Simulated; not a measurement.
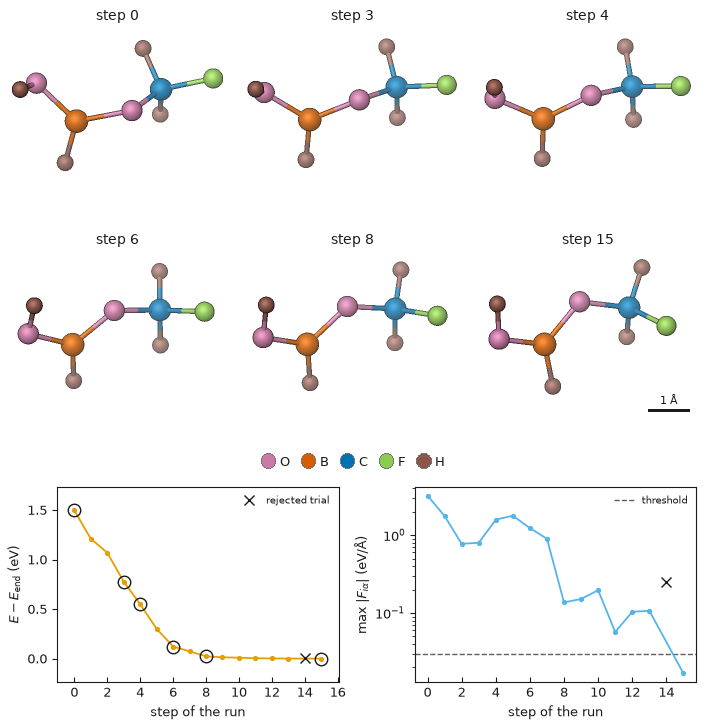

Frames of a relaxation of CH$_{4}$BFO$_{2}$ (coarse preliminary run), marked on the history of the run. Style: ball-and-stick. Shown at a tilt.

The start comes from a force field.

Level of theory: RKS PBE-D4/def2-SVP. (force threshold 0.03 eV/Å; at most 200 steps)

**What happens along the run?**

The energy falls by 1.496 eV in 14 accepted moves (15 points after the start). The largest force component goes from 3.2 to 0.017 eV/Å. The line search rejected the trial step at point 14 of the run, counted from 0. The largest move after the best rigid fit is that of an O atom, 1.11 Å. Largest moves by element: O 1.11 Å, F 0.82 Å, H 0.77 Å, C 0.21 Å, B 0.06 Å. Among the contacts that change: B–O 1.475 → 1.381 Å, C–O 1.331 → 1.393 Å, B–O 1.399 → 1.356 Å, C–H 1.150 → 1.112 Å. Among the angles between lasting bonds that change: B–O–C 111.6° → 120.6°, H–C–H 105.9° → 110.9°, O–C–F 113.6° → 110.0°. Among other motions, groups turn about B–O by about 95°, C–O by about 90°, B–O by about 90°. Cost: 22 s on 2 threads of Arm Neoverse V2 (shared host). From step 0 to 3: O atoms move most (0.33 Å), energy −0.718 eV. From step 3 to 4: an O atom moves most (0.19 Å), energy −0.229 eV. From step 4 to 6: an O atom moves most (0.36 Å), energy −0.427 eV. From step 6 to 8: an O atom moves most (0.17 Å), energy −0.099 eV. From step 8 to 15: an H atom moves most (0.30 Å), energy −0.023 eV.
